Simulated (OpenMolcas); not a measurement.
## Single-point calculation, with input and output: GeNH₃

The run: single-point calculation of GeNH₃, SMILES [NH2][GeH]. Method and program: CCSD(T)/cc-pV(D+d)Z, RHF, in an applied electric field (OpenMolcas 26.06).

The geometry comes from this level: PBE0-D4/def2-TZVP.

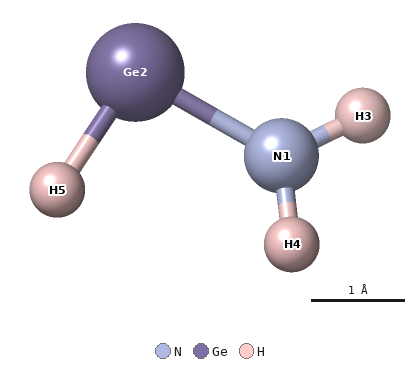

Fig. 1: The structure as given in the input (ball-and-stick view, seen at an oblique angle; atoms are numbered from 1 in the order of the input). Sticks mark near contacts. Bond lengths as drawn: Ge–H 1.60 Å, Ge–N 1.82 Å and H–N 1.01 Å.

**The input**
```
* GeH3N CCSD(T)
&GATEWAY
BasLib=$CurrDir
Coord
5
angstrom
N       -0.084100      -0.602200       0.097400
Ge       0.988800       0.853400       0.259800
H        0.180600      -1.502000       0.465300
H       -0.985000      -0.620100      -0.352500
H       -0.050300       1.797200      -0.511300
Basis=cc-pVDpdZ
Group=NoSym
RICD
&SEWARD
&FFPT
Dipole
Z -0.005
&SCF
PrOrbitals=0
&CHCC
Frozen=10
&CHT3
Frozen=10
```

Launch command:
```bash
export MOLCAS_MEM=1860
pymolcas mol.input > mol.log
```

**What the program printed**
```
--- Start Module: gateway ---

                                              &GATEWAY

                       available to each process: 1.9 GB of memory, 1 thread

 Basis Set     1 Label: N.CC-PVDPDZ
 Basis set is read from library:.
 basistype.tbl is not found

 Basis Set     2 Label: GE.CC-PVDPDZ
 Basis set is read from library:.
 basistype.tbl is not found

 Basis Set     3 Label: H.CC-PVDPDZ
 Basis set is read from library:.
 basistype.tbl is not found

++    Symmetry information:
      ---------------------

                    Character Table for C1

                             E
                    a        1  x, y, xy, Rz, z, xz, Ry, yz, Rx, I
--

++    Basis set information:
      ----------------------

      Basis set label: N.CC-PVDPDZ.........

      Electronic valence basis set:
      ------------------
      Associated Effective Charge   7.000000 au
      Associated Actual Charge      7.000000 au
      Nuclear Model: Point charge

      Shell  nPrim  nBasis  Cartesian Spherical Contaminant
         s       9       3        X
         p       4       2        X
         d       1       1                 X

      Basis set label: GE.CC-PVDPDZ.........

      Electronic valence basis set:
      ------------------
      Associated Effective Charge  32.000000 au
      Associated Actual Charge     32.000000 au
      Nuclear Model: Point charge

      Shell  nPrim  nBasis  Cartesian Spherical Contaminant
         s      14       5        X
         p      11       4        X
         d       6       2                 X

      Basis set label: H.CC-PVDPDZ.........

      Electronic valence basis set:
      ------------------
      Associated Effective Charge   1.000000 au
      Associated Actual Charge      1.000000 au
      Nuclear Model: Point charge

      Shell  nPrim  nBasis  Cartesian Spherical Contaminant
         s       4       2        X
         p       1       1        X
--

++    Molecular structure info:
      -------------------------

                    ************************************************
                    **** Cartesian Coordinates / bohr, angstrom ****
                    ************************************************

     Center  Label                x              y              z                     x              y              z
        1      N1              -0.158926      -1.137993       0.184059             -0.084100      -0.602200       0.097400
        2      GE2              1.868561       1.612692       0.490951              0.988800       0.853400       0.259800
        3      H3               0.341285      -2.838369       0.879290              0.180600      -1.502000       0.465300
        4      H4              -1.861380      -1.171819      -0.666128             -0.985000      -0.620100      -0.352500
        5      H5              -0.095053       3.396216      -0.966217             -0.050300       1.797200      -0.511300

                    ***************************************
                    *    InterNuclear Distances / bohr    *
                    ***************************************

               1 N1            2 GE2           3 H3            4 H4            5 H5
    1 N1       0.000000
    2 GE2      3.430912        0.000000
    3 H3       1.903899        4.721792        0.000000
    4 H4       1.903238        4.796332        3.165033        0.000000
    5 H5       4.678276        3.026562        6.516619        4.906823        0.000000

                    *******************************************
                    *    InterNuclear Distances / angstrom    *
                    *******************************************

               1 N1            2 GE2           3 H3            4 H4            5 H5
    1 N1       0.000000
    2 GE2      1.815560        0.000000
    3 H3       1.007500        2.498665        0.000000
    4 H4       1.007150        2.538110        1.674864        0.000000
    5 H5       2.475637        1.601587        3.448446        2.596579        0.000000

                    **************************************
                    *    Valence Bond Angles / degree    *
                    **************************************
                          Atom centers                 Phi
                      3 H3       1 N1       4 H4       112.47
--

            Nuclear Potential Energy             98.83476088 au

--- Stop Module: gateway /rc=_RC_ALL_IS_WELL_ ---

--- Start Module: seward ---

                                              &SEWARD

                       available to each process: 1.9 GB of memory, 1 thread

               SEWARD will generate:
                  Multipole Moment integrals up to order  2
                  Kinetic Energy integrals
                  Nuclear Attraction integrals (point charge)
                  One-Electron Hamiltonian integrals
                  Velocity integrals
                  Orbital angular momentum around (  1.4764   1.1288   0.4190 )
                  Velocity quadrupole around (  1.4764   1.1288   0.4190 )
                  RI decomposed two-electron repulsion integrals stored Cholesky style
                   - acCD auxiliary basis
                   - CD Threshold:   1.00E-04

                   Integrals are discarded if absolute value <: 1.00E-14
                   Integral cutoff threshold is set to       <: 1.00E-16

            Nuclear Potential Energy             98.83476088 au

      Basis set specifications :
      Symmetry species         a
      Basis functions           56

--- Stop Module: seward /rc=_RC_ALL_IS_WELL_ ---

--- Start Module: ffpt ---

                                               &FFPT

                       available to each process: 1.9 GB of memory, 1 thread

      Header of the ONEINT file:
      --------------------------

      Cartesian coordinates in angstrom:
      -----------------------------------------------------
      No.  Label        X            Y            Z
      -----------------------------------------------------
       1   N1        -0.08410000  -0.60220000   0.09740000
       2   GE2        0.98880000   0.85340000   0.25980000
       3   H3         0.18060000  -1.50200000   0.46530000
       4   H4        -0.98500000  -0.62010000  -0.35250000
       5   H5        -0.05030000   1.79720000  -0.51130000
      -----------------------------------------------------
      Nuclear repulsion energy =   98.83476088

      The following tasks will be executed:
      -------------------------------------

      FFPT    DIPO    COMP    COMP0   Z= -0.005000

--- Stop Module: ffpt /rc=_RC_ALL_IS_WELL_ ---

--- Start Module: scf ---

                                                &SCF

                       available to each process: 1.9 GB of memory, 1 thread

++    Input section:
      --------------

      Header of the integral files:

      Cartesian coordinates in angstrom:
      -----------------------------------------------------
      No.  Label        X            Y            Z
      -----------------------------------------------------
       1   N1        -0.08410000  -0.60220000   0.09740000
       2   GE2        0.98880000   0.85340000   0.25980000
       3   H3         0.18060000  -1.50200000   0.46530000
       4   H4        -0.98500000  -0.62010000  -0.35250000
       5   H5        -0.05030000   1.79720000  -0.51130000
      -----------------------------------------------------
      Nuclear repulsion energy =   98.84152891
--

++    Orbital specifications:
      -----------------------

      Symmetry species               1
                                     a
      Frozen orbitals                0
      Occupied orbitals             21
      Secondary orbitals            35
      Deleted orbitals               0
      Total number of orbitals      56
      Number of basis functions     56
--

      Molecular charge                           0.000

++    Optimization specifications:
      ----------------------------

      SCF Algorithm: LK-RI/DF
      LK screening threshold:                     4.50E-02
      Local-Exchange (LK) algorithm.
       - the density matrix is decomposed
      The actual AO density is used
      Number of density matrices in core                 5
      Maximum number of NDDO SCF iterations            400
      Maximum number of HF SCF iterations              400
      Threshold for SCF energy change             1.00E-09
      Threshold for density matrix                1.00E-04
      Threshold for Fock matrix                   1.50E-04
      Threshold for linear dependence             1.00E-09
      Threshold at which DIIS is turned on        1.50E-01
      Maximum depth in the DIIS procedure                5
      Maximum depth in the BFGS Hessian update          30
      Threshold at which QNR/C2DIIS is turned on  7.50E-02
      Threshold for Norm(delta) (QNR/C2DIIS)      1.00E-03
      All orbitals punched on: SCFORB
--

      Input vectors read from INPORB
      Orbital file label: *Guess orbitals

++ Convergence information
                                   SCF        iterations: Energy and convergence statistics

Iter     Tot. SCF        One-elec.       Two-elec.     Energy      Max Dij or  Max Fij      DNorm      TNorm      AccCon     Time
         Energy          Energy          Energy        Change      Delta Norm                                                in Sec.

 The total and one-electron energies are shifted by a value of      2000. a.u.

   1  -131.308747041 -1166.835434198   936.685158244   0.00E+00    2.13E-01*   1.65E-01*    9.61E+00   2.63E+02   None         0.
   2  -131.496080475 -1167.497549750   937.159940362  -1.87E-01*   8.89E-02*   5.57E-02*    9.62E+00   2.63E+02   EDIIS        0.
   3  -131.513234085 -1168.264912612   937.910149614  -1.72E-02*   3.34E-02*   3.00E-02*    9.81E+00   2.63E+02   c2DIIS       0.
   4  -131.519913608 -1167.875327789   937.513885269  -6.68E-03*   1.44E-02*   7.18E-03*    9.77E+00   2.63E+02   QNRc2DIIS    0.
   5  -131.520341293 -1167.968130131   937.606259925  -4.28E-04*   8.26E-03*   5.69E-03*    9.80E+00   2.63E+02   QNRc2DIIS    0.
   6  -131.520474764 -1167.930772241   937.568768564  -1.33E-04*   2.23E-03*   7.31E-04*    9.80E+00   2.63E+02   QNRc2DIIS    0.
   7  -131.520480415 -1167.924170562   937.562161233  -5.65E-06*   1.24E-03*   2.07E-04*    9.80E+00   2.63E+02   QNRc2DIIS    0.
   8  -131.520481486 -1167.925396029   937.563385630  -1.07E-06*   1.75E-04    2.22E-05     9.80E+00   2.63E+02   QNRc2DIIS    0.
   9  -131.520481512 -1167.924687453   937.562677028  -2.59E-08*   2.25E-05    4.72E-06     9.80E+00   2.63E+02   QNRc2DIIS    0.
  10  -131.520481512 -1167.925228821   937.563218395  -6.43E-10    8.36E-06    1.71E-06     9.80E+00   2.63E+02   QNRc2DIIS    0.

       Convergence after  10 Iterations
--

 *****************************************************************************************************************************
 *                                             SCF/KS-DFT Program, Final results                                             *
 *                                                       Final Results                                                       *
 *****************************************************************************************************************************

::    Total SCF energy                              -2131.5204815125
      One-electron energy                           -3167.9252288211
      Two-electron energy                             937.5632183953
      Nuclear repulsion energy                         98.8415289133
      Kinetic energy (interpolated)                  2130.5662779741
      Virial theorem                                    1.0004478638
      Total spin, S(S+1)                                0.0000000000
      Total spin, S                                     0.0000000000
      Max non-diagonal density matrix element           0.0000118696
      Max non-diagonal Fock matrix element              0.0000006953

      No orbitals printed

++    Molecular charges:
      ------------------

      Mulliken charges per centre
      ---------------------------

                N1      GE2     H3      H4      H5
      Total    7.4827 31.5611  0.8725  0.8765  1.2071

      N-E     -0.4827  0.4389  0.1275  0.1235 -0.2071

      Total electronic charge=   42.000000

      Total            charge=   -0.000000
--

++    Molecular properties:
      ---------------------

      Charge (e):
                      =   -0.0000
      Dipole Moment (debye):
      Origin of the operator (angstrom)=    0.7813    0.5973    0.2217
                   X= -7.6437E-01               Y= -1.2565E+00               Z=  2.6943E-01           Total=  1.4952E+00
      Quadrupole Moment (debye*angstrom):
      Origin of the operator (angstrom)=    0.7813    0.5973    0.2217
                  XX= -2.5272E+01              XY=  1.3341E+00              XZ= -9.5018E-01              YY= -2.2775E+01
                  YZ=  4.0727E-01              ZZ= -2.4423E+01
      In traceless form (debye*angstrom)
                  XX= -1.6729E+00              XY=  2.0011E+00              XZ= -1.4253E+00              YY=  2.0719E+00
                  YZ=  6.1091E-01              ZZ= -3.9902E-01
--

--- Stop Module: scf /rc=_RC_ALL_IS_WELL_ ---

--- Start Module: chcc ---

                                               &CHCC

                       available to each process: 1.9 GB of memory, 1 thread

  Serial run
 Number of Cholesky vectors       259 on node (host)
 Max Size              :     232497285 in r*8 Words,   1773.8 Mb,  1.7 Gb

 None of OnTheFly/PreCalculate
 algorithm was selected. Using
 default: PreCalculate (1)

     Cholesky Based Closed-Shell CCSD code

 ---------------------------------------------------
 Frozen Orbitals                   :        10
 Occupied Orbitals                 :        11
 Virtual Orbitals                  :        35
 Total number of Cholesky Vectors  :       259
 ---------------------------------------------------
 Large Virtual Segmentation        :  auto
 Small Vectors Segmentation        :  auto
 Cholesky Vectors Segmentation     :       259
 ---------------------------------------------------
 Generate Scratch Files?                :  Yes
 Precalculate (1) / On-the-Fly (0) Alg. :    1
 3 and 4-ext. MO integrals distribute?  :    1
 Parallel Join of varios MO integrals   :    2
 ---------------------------------------------------
 Convergence Threshold             :  1.00E-06
 Maximum number of Iterations      :        40
 ---------------------------------------------------
 Lun Number for Aux. Matrixes      :        13
 BLAS/FTN Matrix Handling          :         1
 Start from RstFil ?               :        No
 Print level                       :         1
 ---------------------------------------------------

 ===============================
 Autogenerating segmentation
 Nprocs:        1

 Final segmentation (Large/Small/Cholesky):    2   1     259
 ===============================

 Real Allocated Memory :        928668 in r*8 Words,      7.1 Mb,  7.1 Gb

 E2 MP2    : -0.276708365201
 E2 ss     : -0.064781107190
 E2 os     : -0.211927258011

  V4 ints compressing factor:    5.5252712698780897
  Generation of integrals (Reord_chcc) done

 ------------------------
 Starting CCSD iterations
 ------------------------

                   CCSD Energy      Difference

 Iteration :   1 -0.291057526483
 Iteration :   2 -0.300436451259  0.009378924776
 Iteration :   3 -0.301985223781  0.001548772522
 Iteration :   4 -0.303157613822  0.001172390041
 Iteration :   5 -0.303458179606  0.000300565784
 Iteration :   6 -0.303698530863  0.000240351258
 Iteration :   7 -0.303780692700  0.000082161837
 Iteration :   8 -0.303843949440  0.000063256740
 Iteration :   9 -0.303871302292  0.000027352852
 Iteration :  10 -0.303891022373  0.000019720080
 Iteration :  11 -0.303901161444  0.000010139072
 Iteration :  12 -0.303908122961  0.000006961516
 Iteration :  13 -0.303912126495  0.000004003534
 Iteration :  14 -0.303914806247  0.000002679752
 Iteration :  15 -0.303916452743  0.000001646496
 Iteration :  16 -0.303917544232  0.000001091489
 Iteration :  17 -0.303918240266  0.000000696034

  Final CCSD energy decomposition
 E1 CCSD energy :  0.000000000000
 E2 CCSD energy : -0.303918240266
 E2 CCSD ss     : -0.059315904591
 E2 CCSD os     : -0.244602335676

--- Stop Module: chcc /rc=_RC_ALL_IS_WELL_ ---
--- Module chcc spent 4 seconds ---

--- Start Module: cht3 ---

                                               &CHT3

                       available to each process: 1.9 GB of memory, 1 thread

     Cholesky Based Closed-Shell (T) code

 --------------------------------------------------
 Frozen Orbitals                   :        10
 Occupied Orbitals                 :        11
 Virtual Orbitals                  :        35
 Total number of Cholesky Vectors  :       259
 --------------------------------------------------
 Large Virtual Segmentation        :         2
 --------------------------------------------------
 Generate Triples Scratch Files?        :   Yes
 Stop after Scratch Files generation?   :   No
 --------------------------------------------------
 Calculating full loop A
 Calculating full loop B
 --------------------------------------------------
 Lun Number for Aux. Matrixes      :        13
 Print level                       :         1
 --------------------------------------------------

 Memory available for (T) calc =     232496871 in r*8 Words   1773.8 Mb  1.7 Gb
 Serial run

  Starting triply with blocked virtuals algorithm

  Virtual orbitals will be treated in blocks of:   35

Number of steps in loopa :      1
Number of steps in loopb :      1

 Creating KMAT, LMAT Scratch Integral Files-----------------------------

 FN,LU=KMATBA                   98
 Create of Integrals done-------------------------------------------------

 # of tasks to be parallelized in t3loop a =                     1
Tsk, nga, ngb, ngc, inc =     1   1   1   1 -.0005006494555336026 0.0000380981341078938      0.1 CPU [s]      0.0 Wall [s]
 t3loopa finished

 Spin case AAA done:  5.0000E-02 CPU [s]  5.0000E-02 Wall [s]

 # of tasks to be parallelized in t3loopb =                     1
Tsk, nga, ngb, ngc, inc =     1   1   1   1 -.0095282094168983710 0.0006796156410914431      0.5 CPU [s]      0.5 Wall [s]
 t3loopb finished

 Spin case AAB done:  4.9000E-01 CPU [s]  5.0000E-01 Wall [s]

 T2-W-T3 contribution from current amplitudes  -1.0028858872E-02

 5th order noniterative E[5] ST correction   6.7961564109E-04

 *************************************************

 Final Results :

   (T)     corr. = -0.009349243231
   CCSD(T) corr. = -0.313267483498

 *************************************************

 sorting cpu & wall        0.002        0.002 (min);   cpu/wall= 0.900
 aaa     cpu & wall        0.001        0.001 (min);   cpu/wall= 1.000
 aab     cpu & wall        0.008        0.008 (min);   cpu/wall= 0.980
 total   cpu & wall        0.010        0.011 (min);   cpu/wall= 0.969
--- Stop Module: cht3 /rc=_RC_ALL_IS_WELL_ ---

.##################.
.# Happy landing! #.
.##################.

    Timing: Wall=6.83 User=6.11 System=0.69
```

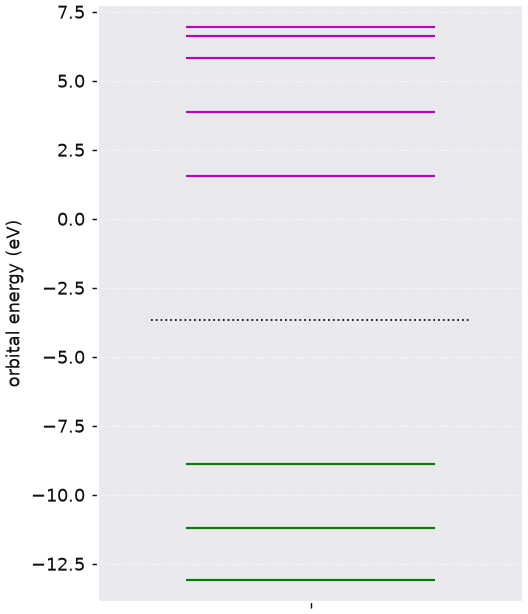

Fig. 2: Orbital energies near the frontier (SCF reference); the dotted line parts filled from empty levels, and levels within 0.02 eV of each other stand side by side. Highest filled −8.90 eV, lowest empty 1.56 eV, 10.46 eV apart.

**Summary**

| quantity | value |
| --- | --- |
| outcome | converged |
| total energy | −2131.833749 hartree |
| SCF energy | −2131.520482 hartree |
| MP2 energy | −2131.797190 hartree |
| CCSD energy | −2131.824400 hartree |
| correlation energy | −0.313267 hartree |
| (T) correction | −0.009349 hartree |
| basis functions | 56 |
| HOMO of the SCF reference | −8.90 eV |
| LUMO of the SCF reference | 1.56 eV |
| hardware | 1 thread of Arm Neoverse V2, 24 GiB of memory available, shared host |
| wall time | 7.2 s |
| peak memory | 0.23 GiB |
